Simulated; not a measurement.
# Infrared lines of NaScSe₂

NaScSe₂ (space group P4̄m2, No. 115), with a = 4.143 Å and c = 6.673 Å. Zone-centre modes computed with LDA by linear response (a plane-wave cutoff of 420 eV and 8 × 8 × 4 k-points), at the computed lattice constants. Each line is drawn with a width of 6 cm⁻¹, chosen for the plot; the lines are those of transverse modes, and the longitudinal ones of polar modes lie higher.

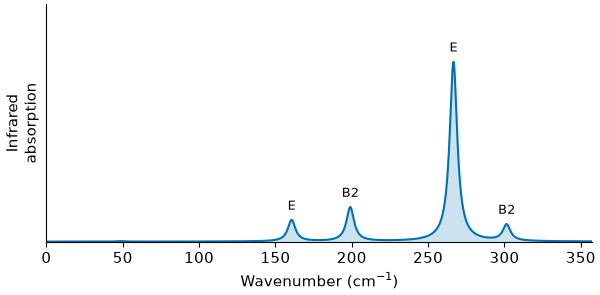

Of the 12 modes at the zone centre three are acoustic. The other 9 lie at six frequencies. The strongest infrared line is the E one at 266.6 cm⁻¹.

This is a hypothetical crystal: its structure was drawn up for calculations, not measured.

Run time: 4 min on 2 threads of Intel Xeon Platinum 8488C (Sapphire Rapids), shared host (DFPT phonons, LDA, NaScSe2, 4 atoms, k-mesh 8×8×4, cutoff 420 eV).
